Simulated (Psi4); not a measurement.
**C3H4 (cyclopropene): MP3/aug-cc-pVDZ**

What is the vertical ionisation energy of C3H4 (cyclopropene) at MP3/aug-cc-pVDZ? 

Program for the calculation: Psi4 1.11.

### Step 1. The system as given

The species is C3H4 (7 atoms), meant as a singlet with charge 0. As SMILES, `C1=CC1`. Geometry: relaxed at PBE0-D4/def2-TZVP.

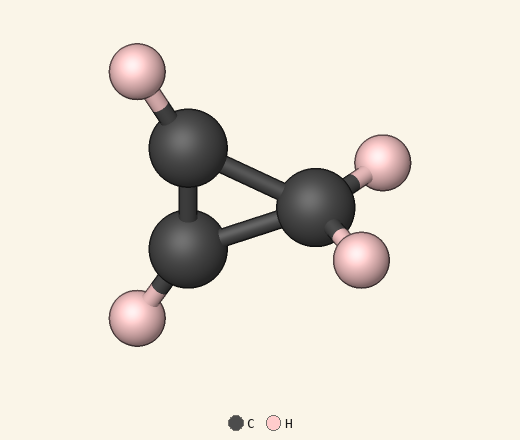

Viewed from a chosen angle; carbon dark grey, hydrogen pink.

### Step 2. A single-point energy at MP3/aug-cc-pVDZ

Contents of input.json:

```json
{
 "schema_name": "qcschema_input",
 "schema_version": 1,
 "molecule": {
  "schema_name": "qcschema_molecule",
  "schema_version": 2,
  "symbols": ["C", "C", "C", "H", "H", "H", "H"],
  "geometry": [-1.42124412, -0.46965363, -0.71180314, 0.40623443, 1.05529866, -1.21180577, 0.64458558, -0.371917, 1.22159456, -3.20325586, -1.30678341, -1.22280398, 1.26736372, 2.42376273, -2.4460048, 0.32208492, 0.6009707, 3.00946444, 1.98423133, -1.93167804, 1.3613398],
  "molecular_charge": 0,
  "molecular_multiplicity": 1,
  "fix_symmetry": "c1"
 },
 "driver": "energy",
 "model": {
  "method": "mp3",
  "basis": "aug-cc-pVDZ"
 },
 "keywords": {
  "puream": true,
  "e_convergence": 1e-09,
  "d_convergence": 1e-08,
  "scf_type": "pk",
  "num_frozen_docc": 3,
  "mp_type": "conv"
 }
}
```

Run with:

```bash
psi4 --qcschema input.json -n 1 --memory 2200MB
```

stdout:

```text
[...]
  Running in c1 symmetry.
[...]
  Nuclear repulsion =   64.112493733963035
[...]
  Multiplicity = 1
[...]
  Nalpha       = 11
  Nbeta        = 11
[...]
    Number of basis functions: 105
[...]
   @RHF iter   1:  -115.74702397565819   -4.82385e-01   3.65309e-03 ADIIS/DIIS
[...]
   @RHF iter  10:  -115.83650228661736   -1.08855e-11   3.92614e-09 DIIS
[...]
    Orbital Energies [Eh]
    ---------------------
    Doubly Occupied:
       1A    -11.250657     2A    -11.248421     3A    -11.244587
       4A     -1.165554     5A     -0.824390     6A     -0.767241
       7A     -0.681602     8A     -0.596484     9A     -0.493630
      10A     -0.422154    11A     -0.357399
[...]
  @RHF Final Energy:  -115.83650228661736
   => Energetics <=
    Nuclear Repulsion Energy =             64.1124937339630350
    One-Electron Energy =                -281.7937544055665171
    Two-Electron Energy =                 101.8447583849861076
    Total Energy =                       -115.8365022866173604
[...]
 Multipole Moments:
 ------------------------------------------------------------------------------------
     Multipole            Electronic (a.u.)      Nuclear  (a.u.)        Total (a.u.)
 ------------------------------------------------------------------------------------
 L = 1.  Multiply by 2.5417464519 to convert [e a0] to [Debye]
 Dipole X            :         -0.4729304            0.3856001           -0.0873303
 Dipole Y            :          0.2728743           -0.2224843            0.0503900
 Dipole Z            :         -0.8962672            0.7307669           -0.1655004
 Magnitude           :                                                    0.1937940
[...]
	SCS-MP2 Total Energy (a.u.)        :  -116.24493080291164
	SOS-MP2 Total Energy (a.u.)        :  -116.24292349630382
[...]
	SOS-PI-MP2 Total Energy (a.u.)     :  -116.27418666627970
[...]
	MP2 Total Energy (a.u.)            :  -116.24894541612730
[...]
	SCS-MP3 Total Energy (a.u.)        :  -116.25116452158674
[...]
	MP3 Total Energy (a.u.)            :  -116.27388029082773
[...]
```

The result, in JSON:

```text
{
 "driver": "energy",
 "model": {
  "method": "mp3",
  "basis": "aug-cc-pVDZ"
 },
 "success": true,
 "return_result": -116.27388029082773,
 "properties": {
  "calcinfo_nbasis": 105,
  "calcinfo_nmo": 105,
  "calcinfo_nalpha": 11,
  "calcinfo_nbeta": 11,
  "calcinfo_natom": 7,
  "nuclear_repulsion_energy": 64.11249373396303,
  "return_energy": -116.27388029082773,
  "scf_one_electron_energy": -281.7937544055665,
  "scf_two_electron_energy": 101.84475838498611,
  "scf_dipole_moment": [-0.08733030624415772, 0.05038997544804036, -0.16550037266335949],
  "scf_total_energy": -115.83650228661736,
  "scf_iterations": 10,
  "mp2_same_spin_correlation_energy": -0.09981142975112224,
  "mp2_opposite_spin_correlation_energy": -0.3126316997588132,
  "mp2_singles_energy": 0.0,
  "mp2_doubles_energy": -0.41244312950993545,
  "mp2_correlation_energy": -0.41244312950993844,
  "mp2_total_energy": -116.2489454161273
 }
}
```

Wall time 17 s (1 thread of Intel Xeon Platinum 8259CL at 2.50GHz (Skylake/Cascade Lake), shared host); peak memory 1.4 GiB.

### Step 3. The doublet cation at the same level

Contents of job.json:

```json
{
 "schema_name": "qcschema_input",
 "schema_version": 1,
 "molecule": {
  "schema_name": "qcschema_molecule",
  "schema_version": 2,
  "symbols": ["C", "C", "C", "H", "H", "H", "H"],
  "geometry": [-1.42124412, -0.46965363, -0.71180314, 0.40623443, 1.05529866, -1.21180577, 0.64458558, -0.371917, 1.22159456, -3.20325586, -1.30678341, -1.22280398, 1.26736372, 2.42376273, -2.4460048, 0.32208492, 0.6009707, 3.00946444, 1.98423133, -1.93167804, 1.3613398],
  "molecular_charge": 1,
  "molecular_multiplicity": 2,
  "fix_symmetry": "c1",
  "fix_com": true,
  "fix_orientation": true
 },
 "driver": "energy",
 "model": {
  "method": "mp3",
  "basis": "aug-cc-pVDZ"
 },
 "keywords": {
  "reference": "uhf",
  "puream": true,
  "e_convergence": 1e-09,
  "d_convergence": 1e-08,
  "scf_type": "pk",
  "num_frozen_docc": 3,
  "maxiter": 100,
  "mp_type": "conv"
 }
}
```

Run with:

```bash
psi4 --qcschema job.json -n 1 --memory 2200MB
```

stdout:

```text
[...]
  Running in c1 symmetry.
[...]
  Nuclear repulsion =   64.112493733963035
[...]
  Multiplicity = 2
[...]
  Nalpha       = 11
  Nbeta        = 10
[...]
    Number of basis functions: 105
[...]
   @UHF iter   1:  -115.45678147893165   -1.92143e-01   2.39811e-03 DIIS/ADIIS
[...]
   @UHF iter  14:  -115.52350452908613   -2.52953e-12   3.53651e-09 DIIS
[...]
   @S^2 Observed:                7.597182067E-01
[...]
    Orbital Energies [Eh]
    ---------------------
    Alpha Occupied:
       1A    -11.585235     2A    -11.582915     3A    -11.513273
       4A     -1.503992     5A     -1.118342     6A     -1.063812
       7A     -0.973444     8A     -0.896696     9A     -0.803898
      10A     -0.704050    11A     -0.694800
    Alpha Virtual:
      12A     -0.148360    13A     -0.099766    14A     -0.082911
      15A     -0.082315    16A     -0.075467    17A     -0.040384
      18A     -0.030287    19A     -0.027560    20A     -0.021159
      21A      0.005335    22A      0.005336    23A      0.016888
      24A      0.017509    25A      0.024193    26A      0.036434
[...]
  @UHF Final Energy:  -115.52350452908613
   => Energetics <=
    Nuclear Repulsion Energy =             64.1124937339630350
    One-Electron Energy =                -275.3153718666990244
    Two-Electron Energy =                  95.6793736036498501
    Total Energy =                       -115.5235045290861251
  UHF NO Occupations:
  HONO-2 :    9  A 1.9989062
  HONO-1 :   10  A 1.9981995
  HONO-0 :   11  A 1.0000000
  LUNO+0 :   12  A 0.0018005
  LUNO+1 :   13  A 0.0010938
[...]
 Multipole Moments:
 ------------------------------------------------------------------------------------
     Multipole            Electronic (a.u.)      Nuclear  (a.u.)        Total (a.u.)
 ------------------------------------------------------------------------------------
 L = 1.  Multiply by 2.5417464519 to convert [e a0] to [Debye]
 Dipole X            :          1.6026118           -1.8521206           -0.2495087
 Dipole Y            :         -0.9246772            1.0686402            0.1439629
 Dipole Z            :          3.0372284           -3.5100906           -0.4728622
 Magnitude           :                                                    0.5536954
[...]
	SCS-MP2 Total Energy (a.u.)        :  -115.87770052878840
	SOS-MP2 Total Energy (a.u.)        :  -115.87664411955092
[...]
	SOS-PI-MP2 Total Energy (a.u.)     :  -115.90380870343282
[...]
	MP2 Total Energy (a.u.)            :  -115.87981334726338
[...]
	SCS-MP3 Total Energy (a.u.)        :  -115.88572124374710
[...]
	MP3 Total Energy (a.u.)            :  -115.91189620709820
[...]
```

The result, in JSON:

```text
{
 "driver": "energy",
 "model": {
  "method": "mp3",
  "basis": "aug-cc-pVDZ"
 },
 "success": true,
 "return_result": -115.9118962070982,
 "properties": {
  "calcinfo_nbasis": 105,
  "calcinfo_nmo": 105,
  "calcinfo_nalpha": 11,
  "calcinfo_nbeta": 10,
  "calcinfo_natom": 7,
  "nuclear_repulsion_energy": 64.11249373396303,
  "return_energy": -115.9118962070982,
  "scf_one_electron_energy": -275.315371866699,
  "scf_two_electron_energy": 95.67937360364985,
  "scf_dipole_moment": [-0.24950872973647908, 0.1439629249833968, -0.47286224073662675],
  "scf_total_energy": -115.52350452908613,
  "scf_iterations": 14,
  "mp2_same_spin_correlation_energy": -0.08466297935818051,
  "mp2_opposite_spin_correlation_energy": -0.2716458388190667,
  "mp2_singles_energy": 0.0,
  "mp2_doubles_energy": -0.3563088181772472,
  "mp2_correlation_energy": -0.35630881817725424,
  "mp2_total_energy": -115.87981334726338
 }
}
```

Run time: 33 s. Hardware: 1 thread of Intel Xeon Platinum 8259CL at 2.50GHz (Skylake/Cascade Lake), shared host; peak memory 1.5 GiB.

### Step 4. Outcome

At MP3/aug-cc-pVDZ, 3 core orbitals frozen:

```
                                                                  quantity          value
                                                singlet C3H4: total energy  -116.27388 Eh
                         singlet C3H4: HOMO energy (Hartree–Fock orbitals)       -9.73 eV
                         singlet C3H4: LUMO energy (Hartree–Fock orbitals)        1.05 eV
                       singlet C3H4: HOMO–LUMO gap (Hartree–Fock orbitals)       10.78 eV
                 singlet C3H4: correlation energy (3 core orbitals frozen)     -437.4 mEh
                                              doublet cation: total energy  -115.91190 Eh
doublet cation: HOMO energy (Hartree–Fock orbitals) (highest over α and β)      -18.91 eV
 doublet cation: LUMO energy (Hartree–Fock orbitals) (lowest over α and β)       -7.39 eV
               doublet cation: correlation energy (3 core orbitals frozen)     -388.4 mEh
                         doublet cation: ⟨S²⟩ of the reference determinant          0.760
                        vertical ionisation energy (to the doublet cation)       9.850 eV
```

In words: Removing an electron at fixed nuclei costs 9.85 eV (950 kJ/mol).
